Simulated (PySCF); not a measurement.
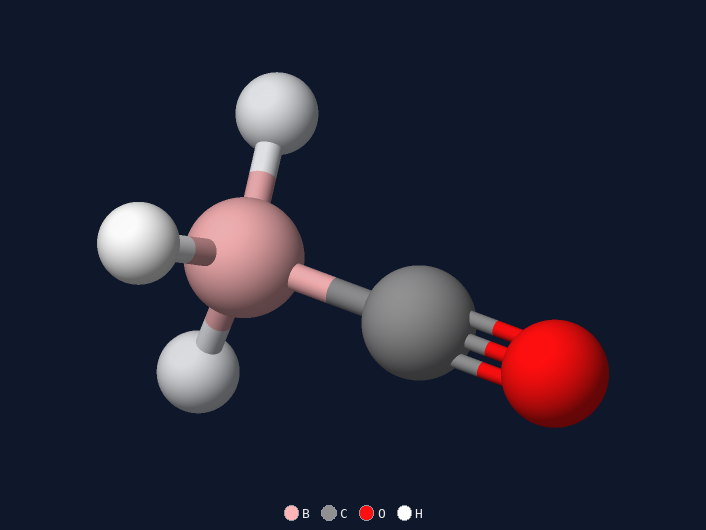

Computed geometry: GFN2-xTB optimisation. No frequency run is at hand to confirm it as a minimum. Properties computed with PBE0/def2-SVPD, gas phase (PySCF 2.14.0). Excitations: vertical, linear response.

What does the calculation give?

The species is CH3BO (`[BH3-]C#[O+]`).
- dipole moment: 1.10 D
- HOMO energy (Kohn–Sham orbital): −9.67 eV
- LUMO energy (Kohn–Sham orbital): −1.53 eV
- HOMO–LUMO gap: 8.14 eV
- mean static polarisability: 33.2 bohr³
- lowest vertical singlet excitation: 6.30 eV
- its oscillator strength: 0.000
- brightest of the 8 lowest singlets: 8.42 eV
- its oscillator strength: 0.67

The geometry is semi-empirical. Around B such bond lengths and angles can be off by a tenth of an ångström or more and by several degrees, and values that hang on the shape move with them.

The TDDFT PBE0/def2-SVPD run behind this (6 atoms in its input) took 3.3 s on one thread (processor not recorded).
